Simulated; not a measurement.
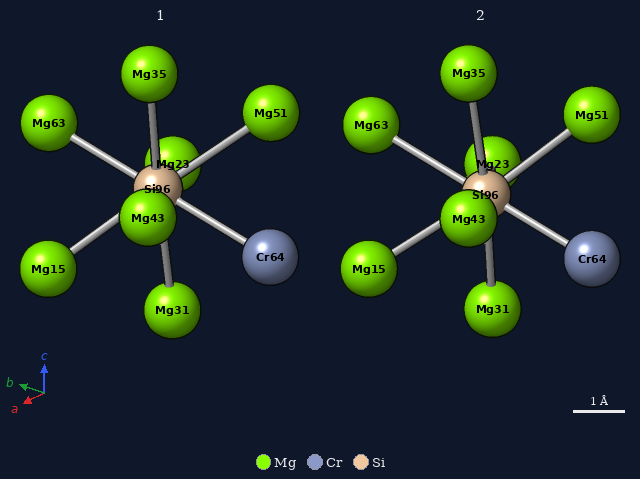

Two geometries of a defect cell of composition Mg$_{63}$CrSi$_{32}$ (cell charge +1), drawn at one scale. One is the start of a relaxation, the other its converged end. Style: ball-and-stick. Shown: the atoms within 4.2 Å of the atom that moves most (axes of the cell of the calculation (origin shifted)), from a free direction.

All numbers below come from an electronic-structure code, DFT, PBEsol, PAW, plane waves. (plane-wave cutoff 420 eV; k-point mesh 1 × 1 × 1; mesh shifted by (0.25, 0.25, 0.25); collinear spin; atoms relaxed in a fixed cell; force threshold 0.03 eV/Å; at most 80 steps)

Which geometry has the lower energy?

Answer. Structure 2 is the relaxed one. After 3 geometry steps the energy has fallen by 0.525 eV per cell of the calculation. Largest force component: 0.69 eV/Å at the start, 0.026 eV/Å at the end. Si96 moves most: 0.21 Å roughly along [−1 −1 −1]. By element the largest moves are Si 0.21 Å, Mg 0.06 Å, Cr 0.05 Å. The lattice vectors keep their values. Some distances before and after: Cr64–Si96 2.760 → 2.600 Å, Mg63–Si96 2.669 → 2.821 Å, Mg31–Si96 2.805 → 2.687 Å, Mg35–Si96 2.676 → 2.791 Å. The run took 7 s on 1 × NVIDIA GB200 with 8 threads of Arm Neoverse-V2, peak memory 2.3 GiB.

Limits of the set-up: the cell is charged, on a uniform background, and energies carry no finite-size correction.
